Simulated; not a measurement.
BiTe: single-point calculation

- system: BiTe (Fm-3m, 2 atoms in the cell)
- method: DFT, PBE, plane waves, PAW, spin-orbit coupling

The structure was built on a prototype by a generator; it need not be a known phase.

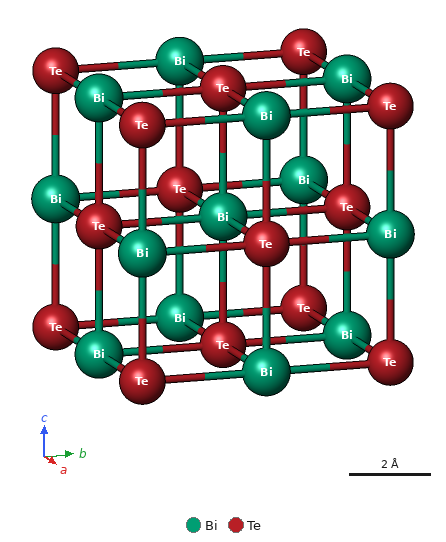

Figure 1. The structure (ball-and-stick view of the cell 4 times as large as that of the calculation, set on its symmetry axes, seen slightly off an axis).

Input
```yaml
crystal:
  lattice:
    - [4.5978828785, 0.0, 0.0]
    - [0.0, 4.5978828785, 0.0]
    - [2.2989414393, 2.2989414393, 3.2511941625]
  atoms:
    - { symbol: Bi, position: [0.5, 0.5, 0.0] }
    - { symbol: Te, position: [0.0, 0.0, 0.0] }
basis:
  ecutwfc: 420
kpoints:
  mp_grid: { grid: [8, 8, 11] }
hamiltonian:
  xc: pbe
scf:
  occupations: { method: methfessel_paxton, width: 0.1 }
  initial_density: { chi_scale: 0.0 }
output:
  forces: true
  eigenvalues: true
  stress: true
magnetization:
  noncollinear: true
  spin_orbit: true
```

Command:
```bash
dft run input.yaml --threads 4 --pin off --max-ram 10240MiB --backend cpu --events-out ev --progress --plain --runs-dir out
```

Log
```
Warning: crystal.symmetry: narrowed to the stabiliser of the k-point mesh — unitary ops 48 → 4, anti-unitary 48 → 4; excluded 88 operations that carry a point of the 8×8×11 mesh (shift [0, 0, 0]) off the mesh (the run samples exactly the mesh kpoints.mp_grid names, as under crystal.symmetry.detect: false, and its converged state has the mesh's symmetry, not the crystal's; ε∞, the Born charges and the force constants of a linear response (`dielectric:` by the response, `phonons.method: dfpt`) are averaged over those of the crystal's operations that the state keeps within a tolerance, where `mesh_tensors`, `unaveraged_element` or `gamma_mean_max_change_ev_ang2` stands beside them; a row that `dielectric.field_direction` solves alone is averaged likewise, with nothing beside; a Γ-centred mesh of equal divisions is mapped onto itself by every operation and keeps the whole group, as does a half-shifted one under kpoints.further_shifts: images)
Engine: dft, aarch64-unknown-linux-gnu
Pseudopotentials: kind: paw_fr
Pseudopotential: Bi, paw_fr, valence charge 15, recommended cutoff 420 eV (normal), Bi.paw#standard-fr
Pseudopotential: Te, paw_fr, valence charge 16, recommended cutoff 420 eV (normal), Te.paw#standard-fr
Functional definition: PBE
  parameter kappa = 0.804
  parameter beta = 0.06672455060314922
  exchange = pbe_x(kappa = kappa, mu = beta*pi^2/3)
  correlation = pbe_c(beta = beta)
non-collinear run that drives no moment, with spin-orbit: no starting moment large enough to seed its density (crystal.atoms[].spin), no starting occupations that ask for one, no magnetisation constraint and no magnetic field, so the semilocal B_xc is pinned to zero
Crystal: 2 atoms, lattice volume = 68.732 Å³
Basis set: ecut = 420 eV, 1363 PW (Γ), exchange–correlation on 64×64×64 points (8 copies of the dense FFT grid, shifted against one another)
Bands: 40, of which v1, the nominal top of the filled ones, is band 31 counted from 1 (30 counted from 0)
Symmetry: 4 space group operations + 4 with time reversal
k-points: 201 of 704
Projection manifold: j_resolved (fully-relativistic pseudo-atomic orbitals)
Non-local potential: Bi, projectors of the file, l = 0: 2, l = 1: 4, l = 2: 4, l = 3: 4
Non-local potential: Te, projectors of the file, l = 0: 2, l = 1: 4, l = 2: 4, l = 3: 4
PAW form: soft (Blöchl's): semilocal exchange-correlation on the pseudo side does not see the compensation charge
PAW one-centre angular grid: Bi, 590 points (default); XC on 96 Gauss nodes
PAW one-centre angular grid: Te, 590 points (default); XC on 64 Gauss nodes
Initial density: superposition of atomic densities (chi_scale 0, normalization cell)
Initial wavefunctions: pseudopotential atomic-orbital guess
Functional: x = pbe(κ = 0.804, μ = 0.2195149727645171), c = pbe(β = 0.06672455060314922)
SCF iter   1: F=—  HF=-19421.361684 eV  |F-HF|=—  |Δ(HF+E_count)|=         —  Δρ=1.00e-2  dr2=1.24e-1  dr2_m=0.00e0 (ungated)  ethr=3.10e-3  |M|=0.00e0 ∫|m|=0.00e0 μB  |m|>n=0.0e0 m-floor=0.0e0 τ_xc=0.0e0  β_m=0.30  ⟨swp⟩=10.1  Hψ=21815  notcnv=0
preconditioner: auto → Kerker (q_TF=auto, 2.389 Å⁻¹)  [metal: Δε(μ)=0.008 eV  Ē_g=9.489 eV  σ=0.100 eV  W_gap=0.07  n_scr=14 (ndim 8)  ℏωp=14.9 eV  f_vac=0.001  D(μ)=0.88/eV (n_scr^D=0)]
spin=Noncollinear: Kerker preconditioning applied to the charge; magnetization (m_x, m_y, m_z) channels mix plain (no charge-response kernel on spin).
SCF iter   2: F=—  HF=-19421.352969 eV  |F-HF|=—  |Δ(HF+E_count)|=   8.71e-3  S|Δr|=    0.00e0  Δρ=7.85e-3  dr2=7.42e-2  dr2_m=0.00e0 (ungated)  ethr=4.00e-4  |M|=0.00e0 ∫|m|=0.00e0 μB  |m|>n=0.0e0 m-floor=0.0e0 τ_xc=0.0e0  β_m=0.65  ⟨swp⟩=1.2  Hψ=4884  notcnv=0  defer=12
SCF iter   3: F=—  HF=-19421.346299 eV  |F-HF|=—  |Δ(HF+E_count)|=   6.67e-3  S|Δr|=    0.00e0  Δρ=1.81e-3  dr2=2.49e-3  dr2_m=0.00e0 (ungated)  ethr=2.39e-4  |M|=0.00e0 ∫|m|=0.00e0 μB  |m|>n=0.0e0 m-floor=0.0e0 τ_xc=0.0e0  β_m=0.65  ⟨swp⟩=2.0  Hψ=5197  notcnv=0  defer=12
SCF iter   4: F=—  HF=-19421.346420 eV  |F-HF|=—  |Δ(HF+E_count)|=   1.21e-4  S|Δr|=    0.00e0  Δρ=9.48e-4  dr2=9.05e-4  dr2_m=0.00e0 (ungated)  ethr=8.03e-6  |M|=0.00e0 ∫|m|=0.00e0 μB  |m|>n=0.0e0 m-floor=0.0e0 τ_xc=0.0e0  β_m=0.82  ⟨swp⟩=2.7  Hψ=6637  notcnv=0  defer=12
SCF iter   5: F=—  HF=-19421.346841 eV  |F-HF|=—  |Δ(HF+E_count)|=   4.21e-4  S|Δr|=    0.00e0  Δρ=2.88e-4  dr2=9.01e-5  dr2_m=0.00e0 (ungated)  ethr=2.92e-6  |M|=0.00e0 ∫|m|=0.00e0 μB  |m|>n=0.0e0 m-floor=0.0e0 τ_xc=0.0e0  β_m=0.91  ⟨swp⟩=2.0  Hψ=5859  notcnv=0  defer=12
SCF iter   6: F=—  HF=-19421.346976 eV  |F-HF|=—  |Δ(HF+E_count)|=   1.35e-4  S|Δr|=    0.00e0  Δρ=1.00e-4  dr2=1.07e-5  dr2_m=0.00e0 (ungated)  ethr=2.91e-7  |M|=0.00e0 ∫|m|=0.00e0 μB  |m|>n=0.0e0 m-floor=0.0e0 τ_xc=0.0e0  β_m=0.94  ⟨swp⟩=2.0  Hψ=4892  notcnv=0  defer=18
SCF iter   7: F=—  HF=-19421.346983 eV  |F-HF|=—  |Δ(HF+E_count)|=   7.17e-6  S|Δr|=    0.00e0  Δρ=3.32e-5  dr2=8.82e-7  dr2_m=0.00e0 (ungated)  ethr=3.45e-8  |M|=0.00e0 ∫|m|=0.00e0 μB  |m|>n=0.0e0 m-floor=0.0e0 τ_xc=0.0e0  β_m=0.97  ⟨swp⟩=2.0  Hψ=5866  notcnv=0  defer=26
SCF iter   8: F=-19421.346984 eV  HF=-19421.346984 eV  |F-HF|=2.41e-8  |Δ(HF+E_count)|=   1.12e-6  S|Δr|=    0.00e0  Δρ=8.34e-6  dr2=4.89e-8  dr2_m=0.00e0 (ungated)  ethr=3.23e-10  |M|=0.00e0 ∫|m|=0.00e0 μB  |m|>n=0.0e0 m-floor=0.0e0 τ_xc=0.0e0  ⟨swp⟩=10.3  Hψ=21218  notcnv=0
SCF 1 converged in 8 iterations: F = -19421.346984 eV  dr2 = 4.89e-8
  greatest PAW one-centre occupation: 0.997 electrons in one spin orbital (limit 2), on the Te atom at site 1 (counted from 0), in its partial waves of l = 2
```

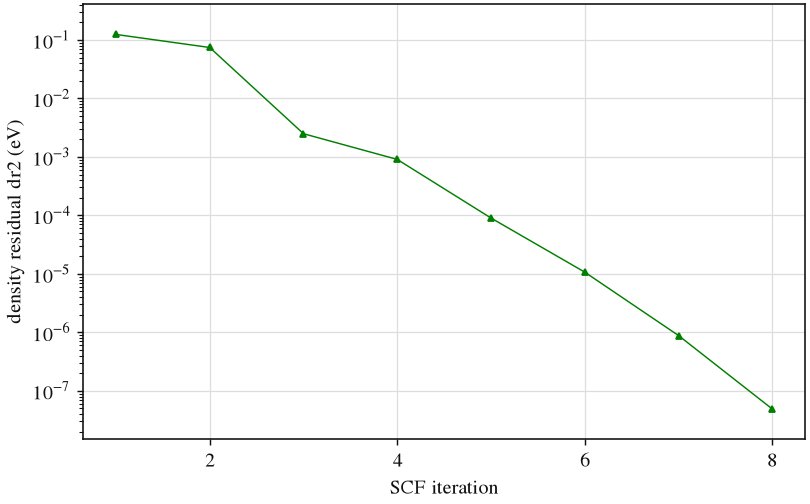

Figure 2. Convergence of the self-consistent field: density residual dr2 against the SCF iteration. The residual falls at every step.

```
SCF converged after 8 iterations
Stability not checked: this state was not tested for a lower state beside it, because cold or Methfessel-Paxton smearing, or corrected tetrahedra, fill the levels in a way that the test cannot read (fill_not_monotonic; see scf.lower_state_search)
Magnetization: |M| = 0.0000 μB,  M = (+0.0000, +0.0000, +0.0000) μB
Absolute magnetization: 0.0000 μB (∫|m|)
  site 0: m = (+0.0000, +0.0000, +0.0000) μB, |m| = 0.0000 μB  (R = 1.34 Å)
  site 1: m = (+0.0000, +0.0000, +0.0000) μB, |m| = 0.0000 μB  (R = 1.34 Å)
Free energy (F): -19421.346984 eV
Harris-Foulkes:  -19421.346984 eV  (|F-HF|=2.41e-8)
Internal energy: -19421.347079 eV  (E = F + TS)
E sigma→0 (E₀):  -19421.347008 eV
Entropy (-TS):   0.000095 eV (0.047 meV/atom)
Fermi energy:    9.451246 eV
--- Per-component energies (eV) ---
  E_band       = -366.162945
  E_kinetic    = 483.988380
  E_local      = -2791.996892  (includes V_loc(G=0)·N_el)
  E_nonlocal   = 251.772672
  E_hartree    = 1303.244825
  E_xc         = -276.281125
  E_vxc        = -248.850797  (∫ρ·V_xc dr)
  E_paw        = -15371.041765  (= ΣΔE_a)
  E_vpaw       = -667.552958  (= ΣTr[D̂ρ^β])
  E_aug_tail   = -0.000507  (compensation charges beyond the density's cutoff)
  E_ewald      = -3021.032668
  E_smearing   = 0.000095  (= −TS)
  E_closure    = -0.000000  (closes the sum)
  Σ components = -19421.346984   (vs F -19421.346984, Δ=0.00e0)
--- Forces (eV/Å), atoms counted from 1 ---
  atom   1  Bi     0.00000000     0.00000000    -0.00000000
  atom   2  Te    -0.00000000     0.00000000     0.00000000
  max |Σ_I F_I| component: 1.26e-29 eV/Å
--- Stress (GPa, compression-positive) ---
        1.495526      -0.068446       0.033720
       -0.068446       1.495526       0.033720
        0.033720       0.033720       1.029459
  P = ⅓ Tr σ = 1.3402 GPa (13.402 kbar)
--- Band table (eV; the first three rows and the last of 201) ---
  k-point 0: bands = ["-28.4162", "-28.4162", "-28.4154", "-28.4154", "-26.9519", "-26.9519", "-26.9510", "-26.9510", "-26.9501", "-26.9501", "-15.0223", "-15.0223", "-15.0208", "-15.0208", "-12.0381", "-12.0381", "-12.0364", "-12.0364", "-12.0346", "-12.0346", "-3.7385", "-3.7385", "1.5530", "1.5530", "6.1681", "6.1681", "7.4905", "7.4905", "7.4922", "7.4922", "10.1803", "10.1803", "12.4166", "12.4166", "12.4173", "12.4173", "14.2964", "14.2964", "14.2975", "14.2975"]
  k-point 1: bands = ["-28.4162", "-28.4162", "-28.4154", "-28.4154", "-26.9519", "-26.9519", "-26.9510", "-26.9510", "-26.9500", "-26.9500", "-15.0222", "-15.0222", "-15.0207", "-15.0207", "-12.0383", "-12.0383", "-12.0364", "-12.0364", "-12.0340", "-12.0340", "-3.6425", "-3.6425", "1.3258", "1.3258", "6.1868", "6.1868", "7.3387", "7.3387", "7.7725", "7.7725", "9.8009", "9.8009", "11.7378", "11.7378", "12.4617", "12.4617", "13.8626", "13.8626", "14.6649", "14.6649"]
  k-point 2: bands = ["-28.4161", "-28.4161", "-28.4153", "-28.4153", "-26.9518", "-26.9518", "-26.9509", "-26.9509", "-26.9499", "-26.9499", "-15.0221", "-15.0221", "-15.0204", "-15.0204", "-12.0393", "-12.0393", "-12.0363", "-12.0363", "-12.0322", "-12.0322", "-3.3631", "-3.3631", "0.8355", "0.8355", "5.9928", "5.9928", "6.9711", "6.9711", "7.9446", "7.9446", "9.2406", "9.2406", "11.5010", "11.5010", "12.6660", "12.6660", "13.1465", "13.1465", "15.6630", "15.6630"]
  k-point 200: bands = ["-28.4159", "-28.4159", "-28.4152", "-28.4152", "-26.9517", "-26.9517", "-26.9507", "-26.9507", "-26.9496", "-26.9496", "-15.0217", "-15.0217", "-15.0191", "-15.0191", "-12.0443", "-12.0443", "-12.0355", "-12.0355", "-12.0253", "-12.0253", "-2.0007", "-2.0007", "-0.2704", "-0.2704", "3.9797", "3.9797", "5.2313", "5.2313", "6.0577", "6.0577", "11.9423", "11.9423", "12.0411", "12.0411", "13.7271", "13.7271", "14.4683", "14.4683", "18.5528", "18.5528"]
```

Summary

| quantity | value |
| --- | --- |
| outcome | converged |
| space group (tolerance 0.01 Å) | Fm-3m (225) |
| electrons treated | 31 |
| free energy | −19421.3470 eV |
| Fermi energy | 9.451 eV |
| gap on the k-point mesh | none (metallic) |
| net moment of the cell | 0.00 μB |
| integrated absolute moment | 0.00 μB |
| pressure | 1.34 GPa |
| largest force (length of the vector) | under 0.001 eV/Å |
| hardware | 4 threads of Arm Neoverse V2, 24 GiB of memory available, shared host |
| wall time | 16 s (CPU time 62 s) |
| peak memory | 1.1 GiB |

Notes

Settings chosen away from the usual ones: scf.initial_density.chi_scale set to 0.0; scf.occupations.method set to methfessel_paxton (from gaussian). Warnings of the run: the k-point mesh lowers the symmetry that the run can use.
